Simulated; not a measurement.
# LiSi2: a trial structure relaxed, part 2 of 2

Where does LiSi2 go from the start given, quartz type (P3_221, No. 154)?

DFT PBE, scalar-relativistic, plane waves, PAW. Earlier steps stand in the parts before.

### Step 4. Relaxing cell and atoms

Input file input.yaml:

```yaml
crystal:
  lattice:
    - [5.6392083914, 0.0, 0.0]
    - [-2.8196041957, 4.8836977242, 0.0]
    - [0.0, 0.0, 5.1614915174]
  atoms:
    - { symbol: Li, position: [0.2207256042, 0.0, 0.6666666667] }
    - { symbol: Li, position: [0.0, 0.2207256042, 0.3333333333] }
    - { symbol: Li, position: [0.7792743958, 0.7792743958, 0.0] }
    - { symbol: Si, position: [0.4616636221, 0.2408669411, 0.1138349535] }
    - { symbol: Si, position: [0.7591330589, 0.220796681, 0.7805016202] }
    - { symbol: Si, position: [0.779203319, 0.5383363779, 0.4471682868] }
    - { symbol: Si, position: [0.2408669411, 0.4616636221, 0.8861650465] }
    - { symbol: Si, position: [0.220796681, 0.7591330589, 0.2194983798] }
    - { symbol: Si, position: [0.5383363779, 0.779203319, 0.5528317132] }
basis:
  ecutwfc: 420
kpoints:
  mp_grid: { grid: [12, 12, 8] }
hamiltonian:
  xc: pbe
scf:
  occupations: { method: gaussian, width: 0.1 }
output:
  forces: true
  stress: true
  eigenvalues: true
relax:
  adjacent_minimum: "off"
  f_tol: 0.01
  max_steps: 80
  cell: { stress_tol: 0.05 }
```

Run with:

```console
dft run input.yaml --threads 1 --pin off --max-ram 2560MiB --backend cpu --events-out ev --progress --plain --runs-dir out
```

The log of the run:

```text
Warning: RAYON_NUM_THREADS=1 ignored (pool sized by the plan → 1); use --threads N
Engine: dft, x86_64-unknown-linux-gnu
Pseudopotentials: kind: paw
Pseudopotential: Li, paw, valence charge 3, recommended cutoff 420 eV (normal), Li.paw
Pseudopotential: Si, paw, valence charge 4, recommended cutoff 420 eV (normal), Si.paw
Functional definition: PBE
  parameter kappa = 0.804
  parameter beta = 0.06672455060314922
  exchange = pbe_x(kappa = kappa, mu = beta*pi^2/3)
  correlation = pbe_c(beta = beta)
Crystal: 9 atoms, lattice volume = 142.148 Å³
Basis set: ecut = 420 eV, 2825 PW (Γ), exchange–correlation on 80×80×72 points (8 copies of the dense FFT grid, shifted against one another)
Bands: 26, of which v1, the nominal top of the filled ones, is band 17 counted from 1 (16 counted from 0)
Symmetry: 6 space group operations
Space group: P3221 (ITA 154), of the structure as read, at distance tolerance 5.2e-5 Å
k-points: 131 of 1152 (time reversal used)
Non-local potential: Li, projectors of the file, l = 0: 3, l = 1: 2, l = 2: 1
Non-local potential: Si, projectors of the file, l = 0: 2, l = 1: 2, l = 2: 2
PAW form: soft (Blöchl's): semilocal exchange-correlation on the pseudo side does not see the compensation charge
PAW one-centre angular grid: Li, 110 points (default); XC on 64 Gauss nodes
PAW one-centre angular grid: Si, 110 points (default); XC on 64 Gauss nodes
Initial density: superposition of atomic densities (neutral atoms: chi_scale 0, normalization atom), corrected by the library's trained network
Initial wavefunctions: pseudopotential atomic-orbital guess
Functional: x = pbe(κ = 0.804, μ = 0.2195149727645171), c = pbe(β = 0.06672455060314922)
SCF iter   1: F=—  HF=-4428.467066 eV  |F-HF|=—  |Δ(HF+E_count)|=         —  Δρ=3.25e-3  dr2=2.85e-2  ethr=1.77e-3  ⟨swp⟩=7.2  Hψ=19649  notcnv=0  defer=4
preconditioner: auto → Kerker (q_TF=auto, 2.139 Å⁻¹)  [metal: Δε(μ)=0.010 eV  Ē_g=7.741 eV  σ=0.100 eV  W_gap=0.06  n_scr=20 (ndim 8)  ℏωp=16.2 eV  f_vac=0.000  D(μ)=4.35/eV (n_scr^D=26)]
SCF iter   2: F=—  HF=-4428.462740 eV  |F-HF|=—  |Δ(HF+E_count)|=   4.33e-3  Δρ=2.12e-3  dr2=1.28e-2  ethr=8.64e-5  ⟨swp⟩=1.0  Hψ=4454  notcnv=0  defer=5
SCF iter   3: F=—  HF=-4428.459749 eV  |F-HF|=—  |Δ(HF+E_count)|=   2.99e-3  Δρ=3.50e-4  dr2=2.10e-4  ethr=3.87e-5  ⟨swp⟩=2.4  Hψ=4480  notcnv=0  defer=5
SCF iter   4: F=—  HF=-4428.459738 eV  |F-HF|=—  |Δ(HF+E_count)|=   1.02e-5  Δρ=8.65e-5  dr2=1.60e-5  ethr=6.37e-7  ⟨swp⟩=2.6  Hψ=5682  notcnv=0  defer=5
SCF iter   5: F=—  HF=-4428.459733 eV  |F-HF|=—  |Δ(HF+E_count)|=   5.47e-6  Δρ=1.71e-5  dr2=5.61e-7  ethr=4.84e-8  ⟨swp⟩=2.5  Hψ=5334  notcnv=0  defer=5
SCF iter   6: F=-4428.459733 eV  HF=-4428.459733 eV  |F-HF|=4.39e-9  |Δ(HF+E_count)|=   3.47e-8  Δρ=3.70e-6  dr2=3.02e-8  ethr=3.03e-10  ⟨swp⟩=9.1  Hψ=16176  notcnv=0
SCF 1 converged in 6 iterations: F = -4428.459733 eV  dr2 = 3.02e-8
relax step   1: F+E_penalty+E_count = -4428.45973295 eV  Δ(F+E_penalty+E_count) = +0.000e0 eV  max|allowed force component| = 9.119e-2 eV/Å  Δτ_max = 0.0000 Å  P = +0.303 GPa  Ω = 142.148 Å³  (6 SCF iters, dr2 threshold 1.00e-7 eV, accepted)
Crystal: 9 atoms, lattice volume = 142.782 Å³
Initial density: handed on by an earlier stage of this run
Initial wavefunctions: those handed on with the density
iter 1 solved again at ethr=1.06e-6 eV; its pass at ethr=3.10e-3 eV (dr2=3.51e-4 eV) is discarded
SCF iter   1: F=—  HF=-4428.463085 eV  |F-HF|=—  |Δ(HF+E_count)|=         —  Δρ=5.09e-4  dr2=3.86e-4  ethr=1.06e-6  ⟨swp⟩=3.2  Hψ=20350  notcnv=0
preconditioner: auto → Kerker (q_TF=auto, 2.137 Å⁻¹)  [metal: Δε(μ)=0.003 eV  Ē_g=7.742 eV  σ=0.100 eV  W_gap=0.01  n_scr=20 (ndim 8)  ℏωp=16.1 eV  f_vac=0.000  D(μ)=4.46/eV (n_scr^D=26)]
SCF iter   2: F=—  HF=-4428.463037 eV  |F-HF|=—  |Δ(HF+E_count)|=   4.84e-5  Δρ=3.05e-4  dr2=1.46e-4  ethr=1.06e-6  ⟨swp⟩=1.0  Hψ=3406  notcnv=0
SCF iter   3: F=—  HF=-4428.463006 eV  |F-HF|=—  |Δ(HF+E_count)|=   3.05e-5  Δρ=2.61e-5  dr2=1.36e-6  ethr=4.42e-7  ⟨swp⟩=2.6  Hψ=5184  notcnv=0
SCF iter   4: F=-4428.463006 eV  HF=-4428.463006 eV  |F-HF|=1.13e-8  |Δ(HF+E_count)|=   3.76e-8  Δρ=5.20e-6  dr2=6.33e-8  ethr=2.73e-9  ⟨swp⟩=6.0  Hψ=14640  notcnv=0
SCF 2 converged in 4 iterations: F = -4428.463006 eV  dr2 = 6.33e-8
relax step   2: F+E_penalty+E_count = -4428.46300606 eV  Δ(F+E_penalty+E_count) = -3.273e-3 eV  max|allowed force component| = 5.596e-2 eV/Å  Δτ_max = 0.0064 Å  P = +0.052 GPa  Ω = 142.782 Å³  energy of the carried Pulay correction = -6.852e-5 eV  (4 SCF iters, dr2 threshold 9.00e-7 eV, accepted)
Crystal: 9 atoms, lattice volume = 143.537 Å³
Basis set: ecut = 420 eV, 2801 PW (Γ), exchange–correlation on 80×80×72 points (8 copies of the dense FFT grid, shifted against one another)
iter 1 solved again at ethr=6.13e-6 eV; its pass at ethr=3.10e-3 eV (dr2=2.02e-3 eV) is discarded
SCF iter   1: F=—  HF=-4428.468121 eV  |F-HF|=—  |Δ(HF+E_count)|=         —  Δρ=1.35e-3  dr2=2.23e-3  ethr=6.13e-6  ⟨swp⟩=2.1  Hψ=20108  notcnv=0
preconditioner: auto → Kerker (q_TF=auto, 2.135 Å⁻¹)  [metal: Δε(μ)=0.001 eV  Ē_g=7.733 eV  σ=0.100 eV  W_gap=0.01  n_scr=20 (ndim 8)  ℏωp=16.1 eV  f_vac=0.000  D(μ)=4.73/eV (n_scr^D=28)]
SCF iter   2: F=—  HF=-4428.467870 eV  |F-HF|=—  |Δ(HF+E_count)|=   2.51e-4  Δρ=8.09e-4  dr2=8.23e-4  ethr=6.13e-6  ⟨swp⟩=1.0  Hψ=3406  notcnv=0
SCF iter   3: F=—  HF=-4428.467743 eV  |F-HF|=—  |Δ(HF+E_count)|=   1.26e-4  Δρ=6.73e-5  dr2=9.01e-6  ethr=2.49e-6  ⟨swp⟩=2.0  Hψ=5080  notcnv=0
SCF iter   4: F=—  HF=-4428.467779 eV  |F-HF|=—  |Δ(HF+E_count)|=   3.61e-5  Δρ=1.47e-5  dr2=3.74e-7  ethr=2.73e-8  ⟨swp⟩=2.6  Hψ=5264  notcnv=0
SCF iter   5: F=-4428.467779 eV  HF=-4428.467779 eV  |F-HF|=2.36e-9  |Δ(HF+E_count)|=   2.21e-8  Δρ=3.32e-6  dr2=1.87e-8  ethr=7.17e-10  ⟨swp⟩=5.4  Hψ=13747  notcnv=0
SCF 3 converged in 5 iterations: F = -4428.467779 eV  dr2 = 1.87e-8
relax step   3: F+E_penalty+E_count = -4428.46777935 eV  Δ(F+E_penalty+E_count) = -4.773e-3 eV  max|allowed force component| = 3.547e-2 eV/Å  Δτ_max = 0.0202 Å  P = -0.196 GPa  Ω = 143.537 Å³  energy of the carried Pulay correction = -1.497e-4 eV  (5 SCF iters, dr2 threshold 2.37e-7 eV, accepted)
[... from here on, the SCF cycles and remarks between the steps are left out ...]
relax step   4: F+E_penalty+E_count = -4428.47440606 eV  Δ(F+E_penalty+E_count) = -6.627e-3 eV  max|allowed force component| = 2.294e-1 eV/Å  Δτ_max = 0.0955 Å  P = -0.859 GPa  Ω = 145.987 Å³  energy of the carried Pulay correction = -4.105e-4 eV  (6 SCF iters, dr2 threshold 2.29e-7 eV, accepted)
relax step   5: F+E_penalty+E_count = -4428.49768300 eV  Δ(F+E_penalty+E_count) = -2.328e-2 eV  max|allowed force component| = 1.303e-1 eV/Å  Δτ_max = 0.0656 Å  P = -0.498 GPa  Ω = 144.865 Å³  energy of the carried Pulay correction = -2.917e-4 eV  (5 SCF iters, dr2 threshold 9.00e-7 eV, accepted)
relax step   6: F+E_penalty+E_count = -4428.49684824 eV  Δ(F+E_penalty+E_count) = +8.348e-4 eV  max|allowed force component| = 8.700e-2 eV/Å  Δτ_max = 0.0164 Å  P = +0.167 GPa  Ω = 143.760 Å³  energy of the carried Pulay correction = -1.737e-4 eV  (5 SCF iters, dr2 threshold 9.00e-7 eV, rejected (line search))
relax step   7: F+E_penalty+E_count = -4428.50696574 eV  Δ(F+E_penalty+E_count) = -9.283e-3 eV  max|allowed force component| = 4.897e-3 eV/Å  Δτ_max = 0.0133 Å  P = -0.092 GPa  Ω = 144.115 Å³  energy of the carried Pulay correction = -2.116e-4 eV  (8 SCF iters, accepted)
relax step   8: F+E_penalty+E_count = -4428.50707159 eV  Δ(F+E_penalty+E_count) = -1.059e-4 eV  max|allowed force component| = 2.182e-3 eV/Å  Δτ_max = 0.0020 Å  P = +0.008 GPa  Ω = 143.891 Å³  energy of the carried Pulay correction = -1.877e-4 eV  (4 SCF iters, dr2 threshold 3.31e-8 eV, accepted)
relax step   9: F+E_penalty+E_count = -4428.50820670 eV  Δ(F+E_penalty+E_count) = -1.135e-3 eV  max|allowed force component| = 2.398e-3 eV/Å  Δτ_max = 0.0000 Å  P = +0.020 GPa  Ω = 143.891 Å³  stress off target by 5.29e-2 GPa  SCF on the basis re-selected at this cell (its energy is not comparable with the rows above)  (5 SCF iters)
relax step  10: F+E_penalty+E_count = -4428.50821877 eV  Δ(F+E_penalty+E_count) = -1.207e-5 eV  max|allowed force component| = 2.038e-3 eV/Å  Δτ_max = 0.0020 Å  P = -0.001 GPa  Ω = 143.958 Å³  energy of the carried Pulay correction = -6.936e-6 eV  (5 SCF iters, dr2 threshold 6.99e-9 eV, accepted)
iter 1 solved again at ethr=1.73e-8 eV; its pass at ethr=3.10e-3 eV (dr2=5.69e-6 eV) is discarded
SCF iter   1: F=—  HF=-4428.508216 eV  |F-HF|=—  |Δ(HF+E_count)|=         —  Δρ=4.86e-6  dr2=1.46e-9  ethr=1.73e-8  ⟨swp⟩=3.2  Hψ=28353  notcnv=0
SCF iter   2: F=—  HF=-4428.508221 eV  |F-HF|=—  |Δ(HF+E_count)|=   5.86e-6  Δρ=2.47e-6  dr2=3.93e-10  ethr=4.41e-12  ⟨swp⟩=3.6  Hψ=7468  notcnv=0
SCF iter   3: F=—  HF=-4428.508222 eV  |F-HF|=—  |Δ(HF+E_count)|=   5.30e-8  Δρ=1.01e-6  dr2=9.66e-11  ethr=1.19e-12  ⟨swp⟩=1.0  Hψ=3406  notcnv=0
SCF iter   4: F=-4428.508222 eV  HF=-4428.508222 eV  |F-HF|=2.09e-11  |Δ(HF+E_count)|=   1.05e-8  Δρ=5.97e-8  dr2=4.27e-12  ethr=1.00e-12  ⟨swp⟩=5.6  Hψ=12630  notcnv=0
SCF 11 converged in 4 iterations: F = -4428.508222 eV  dr2 = 4.27e-12
relax step  11: F+E_penalty+E_count = -4428.50822155 eV  Δ(F+E_penalty+E_count) = -2.779e-6 eV  max|allowed force component| = 2.037e-3 eV/Å  Δτ_max = 0.0000 Å  P = -0.001 GPa  Ω = 143.958 Å³  stress off target by 2.16e-2 GPa  SCF on the basis re-selected at this cell (its energy is not comparable with the rows above)  (4 SCF iters)
basis re-selected at this cell: Δ(F+E_penalty+E_count) = -2.779e-6 eV, ΔP = -0.000 GPa vs the last step (what re-selecting the basis moved, of the pressure what is left beyond the Pulay correction that the steps carried, after the strain that the cell walked since its last selection, with what the two solves' SCF thresholds leave and, on support functions, any second-order correction that the steps lacked; it is no measure of the basis error at this ecutwfc). This SCF's stress stands 2.16e-2 GPa from its target on what of the cell is left free (relax.cell.stress_tol is 5.00e-2 GPa) and its largest allowed force component is 2.04e-3 eV/Å (relax.f_tol is 1.00e-2 eV/Å): within both
SCF converged after 4 iterations
Free energy (F): -4428.508222 eV
Harris-Foulkes:  -4428.508222 eV  (|F-HF|=2.09e-11)
Internal energy: -4428.488421 eV  (E = F + TS)
E sigma→0 (E₀):  -4428.498322 eV
Entropy (-TS):   -0.019800 eV (-2.200 meV/atom)
Fermi energy:    7.197497 eV
--- Per-component energies (eV) ---
  E_band       = -193.824148
  E_kinetic    = 309.131908
  E_local      = -429.819909  (includes V_loc(G=0)·N_el)
  E_nonlocal   = 53.760294
  E_hartree    = 124.356068
  E_xc         = -364.421482
  E_vxc        = -323.637242  (∫ρ·V_xc dr)
  E_paw        = -3138.692380  (= ΣΔE_a)
  E_vpaw       = -51.971414  (= ΣTr[D̂ρ^β])
  E_aug_tail   = 0.000068  (compensation charges beyond the density's cutoff)
  E_ewald      = -982.802987
  E_smearing   = -0.019800  (= −TS)
  E_closure    = 0.000000  (closes the sum)
  Σ components = -4428.508222   (vs F -4428.508222, Δ=0.00e0)
--- Forces (eV/Å), atoms counted from 1 ---
  atom   1  Li    -0.00095032    -0.00000000     0.00000000
  atom   2  Li     0.00047516    -0.00082300     0.00000000
  atom   3  Li     0.00047516     0.00082300    -0.00000000
  atom   4  Si    -0.00004299    -0.00203715    -0.00000883
  atom   5  Si     0.00178572     0.00098134    -0.00000883
  atom   6  Si    -0.00174273     0.00105580    -0.00000883
  atom   7  Si    -0.00174273    -0.00105580     0.00000883
  atom   8  Si    -0.00004299     0.00203715     0.00000883
  atom   9  Si     0.00178572    -0.00098134     0.00000883
  max |Σ_I F_I| component: 9.00e-17 eV/Å
--- Stress (GPa, compression-positive) ---
        0.009110       0.000000       0.000000
        0.000000       0.009110      -0.000000
        0.000000      -0.000000      -0.021581
  P = ⅓ Tr σ = -0.0011 GPa (-0.011 kbar)
--- Band table (eV; the first three rows and the last of 131) ---
  k-point 0: bands = ["-39.8516", "-39.8337", "-39.8337", "-5.3319", "-1.5688", "-1.5688", "-0.8307", "0.2746", "0.2746", "2.8954", "3.0281", "3.0281", "4.1144", "4.1159", "4.1159", "6.3491", "6.3491", "6.8511", "7.2664", "7.2664", "7.5797", "9.0227", "9.0227", "9.8866", "12.9093", "12.9093"]
  k-point 1: bands = ["-39.8512", "-39.8365", "-39.8313", "-5.2676", "-2.3640", "-0.7745", "-0.7736", "0.2625", "0.3327", "2.8934", "2.9574", "3.1000", "3.3921", "3.8938", "4.6256", "5.8670", "6.7671", "6.8725", "6.9945", "7.9044", "7.9296", "8.8592", "9.6665", "10.1063", "11.7866", "13.3595"]
  k-point 2: bands = ["-39.8500", "-39.8396", "-39.8295", "-5.0753", "-3.1060", "-0.6117", "-0.0701", "0.2494", "0.4457", "2.7954", "2.8766", "2.9211", "3.1322", "3.4329", "4.4421", "5.8550", "6.5999", "6.8942", "7.4956", "8.7233", "8.7886", "9.5696", "9.9326", "10.6592", "11.0803", "13.1094"]
  k-point 130: bands = ["-39.8455", "-39.8455", "-39.8281", "-3.2480", "-3.2480", "-2.8257", "-2.7207", "0.3625", "0.3625", "3.8584", "3.8584", "4.0884", "4.4407", "4.4619", "4.4619", "7.2504", "7.2504", "8.5620", "8.5620", "8.7799", "9.1278", "9.5052", "9.5052", "9.7643", "10.2335", "11.4962"]
--- Relaxed structure (9 steps of the walk, 8 accepted, 2 SCFs on fresh bases) ---
  F+E_penalty+E_count = -4428.50822155 eV   max|allowed force component| = 2.037e-3 eV/Å   (the final SCF, on the basis selected at the relaxed cell)
  cell:  # Å, volume = 143.9577 Å³
    - [5.503238725678274, 5.0318884514440054e-18, -8.197008287869166e-18]
    - [-2.751619362839137, 4.765944539527688, 4.098504143934579e-18]
    - [-7.502611325795193e-18, -1.958729332754618e-33, 5.488675267246897]
  atoms:
    - { symbol: Li, position: [0.2079267808450288, 3.157395297935182e-19, 0.6666666666666666] }
    - { symbol: Li, position: [-1.3423351689994854e-17, 0.20792678084502877, 0.33333333333333326] }
    - { symbol: Li, position: [0.7920732191549713, 0.7920732191549712, -3.987823123337186e-19] }
    - { symbol: Si, position: [0.47160609312662816, 0.23303944267113935, 0.08829679788591294] }
    - { symbol: Si, position: [0.7669605573288608, 0.2385666504554889, 0.7549634645525796] }
    - { symbol: Si, position: [0.7614333495445111, 0.5283939068733717, 0.42163013121924625] }
    - { symbol: Si, position: [0.23303944267113932, 0.4716060931266282, 0.911703202114087] }
    - { symbol: Si, position: [0.2385666504554888, 0.7669605573288606, 0.24503653544742035] }
    - { symbol: Si, position: [0.5283939068733717, 0.7614333495445109, 0.5783698687807537] }
```

Run time: 7 min. Hardware: 1 thread of Intel Xeon Platinum 8488C (Sapphire Rapids), shared host; peak memory 0.71 GiB.

Step by step:

```
step  E - E(step 1) (eV/cell)  largest force component (eV/Å)  pressure (GPa)  volume (Å³)
   1                   0.0000                          0.0912            0.30       142.15
   2                  -0.0033                          0.0560            0.05       142.78
   3                  -0.0080                          0.0355           -0.20       143.54
   4                  -0.0147                          0.2294           -0.86       145.99
   5                  -0.0379                          0.1303           -0.50       144.87
   6                  -0.0371                          0.0870            0.17       143.76
   7                  -0.0472                          0.0049           -0.09       144.11
   8                  -0.0473                          0.0022            0.01       143.89
   9                  -0.0485                          0.0024            0.02       143.89
  10                  -0.0485                          0.0020            0.00       143.96
  11                  -0.0485                          0.0020            0.00       143.96
```

Step 1 is the start. Steps 9, 11 each repeat the geometry before them on a plane-wave basis chosen anew, so the energy can jump there without any move. Step 6 was tried and not accepted.

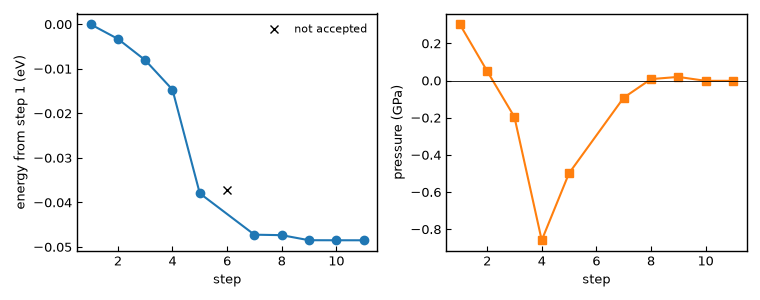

Energy and pressure along the relaxation.

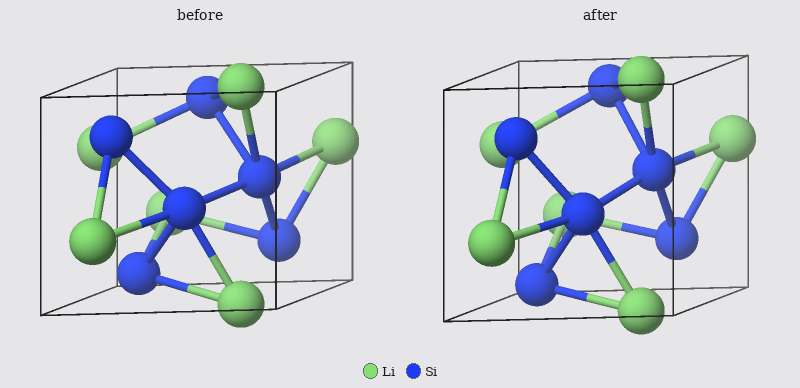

Before and after, at one scale.

|  | before | after | change |
| --- | --- | --- | --- |
| a (Å) | 5.639 | 5.503 | -2.4 % |
| b (Å) | 5.639 | 5.503 | -2.4 % |
| c (Å) | 5.161 | 5.489 | +6.3 % |
| volume (Å³/atom) | 15.79 | 16.00 | +1.3 % |
| shortest distance (Å) | 2.415 | 2.382 | -1.4 % |
| space group (0.01 Å) | P3_221 | P3_221 | same |

The run keeps the 6 symmetry operations of the start, so it could not have lowered the symmetry.

### Step 5. The same system, input altered

Input file input.yaml:

```yaml
crystal:
  lattice:
    - [5.5032387257, 0.0, 0.0]
    - [-2.7516193628, 4.7659445395, 0.0]
    - [0.0, 0.0, 5.4886752672]
  atoms:
    - { symbol: Li, position: [0.2079267808, 0.0, 0.6666666667] }
    - { symbol: Li, position: [0.0, 0.2079267808, 0.3333333333] }
    - { symbol: Li, position: [0.7920732192, 0.7920732192, 0.0] }
    - { symbol: Si, position: [0.4716060931, 0.2330394427, 0.0882967979] }
    - { symbol: Si, position: [0.7669605573, 0.2385666505, 0.7549634646] }
    - { symbol: Si, position: [0.7614333495, 0.5283939069, 0.4216301312] }
    - { symbol: Si, position: [0.2330394427, 0.4716060931, 0.9117032021] }
    - { symbol: Si, position: [0.2385666505, 0.7669605573, 0.2450365354] }
    - { symbol: Si, position: [0.5283939069, 0.7614333495, 0.5783698688] }
kpoints:
  mp_grid: { grid: [12, 12, 8] }
hamiltonian:
  xc: pbe
scf:
  occupations: { method: gaussian, width: 0.1 }
  convergence: { dr2_threshold: 0.0001 }
  mixing: { preconditioner: none }
output:
  forces: true
  eigenvalues: true
  stress: true
accuracy: medium
```

Run with:

```console
dft run input.yaml --threads 1 --pin off --max-ram 2560MiB --backend cpu --events-out ev --progress --plain --runs-dir out
```

The log of the run, cut to the lines that bear on the results:

```text
Warning: scf.convergence.dr2_threshold = 1e-4 eV is looser than this run's default, which is 1e-7 eV or tighter. The error in the forces grows as the threshold's square root, so leave the key out unless less accurate forces are enough
Warning: output.stress: scf.convergence.dr2_threshold = 1e-4 eV is looser than the 9e-10 eV advised for a printed stress (1e-10 eV for each atom of the cell: 9). What an SCF threshold leaves in a stress goes as its square root, and in the free energy as the threshold itself, and one [...]
Warning: RAYON_NUM_THREADS=1 ignored (pool sized by the plan → 1); use --threads N
[...]
Pseudopotentials: kind: paw
[...]
--- Forces (eV/Å), atoms counted from 1 ---
  atom   1  Li    -0.00102568     0.00000000     0.00000000
  atom   2  Li     0.00051284    -0.00088826    -0.00000000
  atom   3  Li     0.00051284     0.00088826    -0.00000000
  atom   4  Si    -0.00004590    -0.00209140     0.00001453
  atom   5  Si     0.00183416     0.00100595     0.00001453
  atom   6  Si    -0.00178826     0.00108545     0.00001453
  atom   7  Si    -0.00178826    -0.00108545    -0.00001453
  atom   8  Si    -0.00004590     0.00209140    -0.00001453
[...]
--- Stress (GPa, compression-positive) ---
        0.009138       0.000000       0.000000
       -0.000000       0.009138       0.000000
        0.000000       0.000000      -0.021567
  P = ⅓ Tr σ = -0.0011 GPa (-0.011 kbar)
--- Band table (eV; the first three rows and the last of 131) ---
[... band rows left out ...]
[...]
```

It took 47 s on 1 thread of Intel Xeon Platinum 8488C (Sapphire Rapids), shared host; peak memory 0.67 GiB.

### Step 6. A look at that input

This run ends as converged, with warnings (force scf threshold loose, stress scf threshold loose). Its log warns: «scf.convergence.dr2_threshold = 1e-4 eV is looser than this run's default, which is 1e-7 eV or tighter. The error in the forces grows as the threshold's square root ...»

The threshold asked is loose, but the program put off the close and ended at dr2 = 3.6e-8, so little accuracy was lost here.

The way back: delete scf.convergence.dr2_threshold (the default then holds).

```tsv
run	ending	energy change	pressure (GPa)	gap (eV)	force (eV/Å)	cycles	time
step 4	converged	0	0.0	0.00	0.00	-	7 min
altered	converged	0.0 meV/atom	0.0	0.00	0.00	6	47 s
```

The changed input (convergence setting, mixing and accuracy level) leaves the energy the same to the digits printed.

### Step 7. Results

What follows sums up all 2 parts. Changes of volume or cell count from the first structure of part 1.

Formation energies count from the elements, computed with the same settings in runs not shown here.

```
                          quantity                                                                       value
                              cell  a = 5.503 Å, b = 5.503 Å, c = 5.489 Å, α = 90.00°, β = 90.00°, γ = 120.00°
                       space group                                                            P3_221 (No. 154)
                            volume                                                               16.00 Å³/atom
                   gap on the mesh                                                                none (metal)
formation energy from the elements                                                              +0.046 eV/atom
```

The space group stayed P3_221, and from the first guess the volume went from 17.54 to 16.00 Å³/atom. The formation energy of +0.05 eV/atom is positive, so the elements lie lower than this structure; another structure of the compound can lie lower. Where forces pass 15 eV/Å atoms stand far too close, the PAW spheres overlap strongly and those numbers are rough.
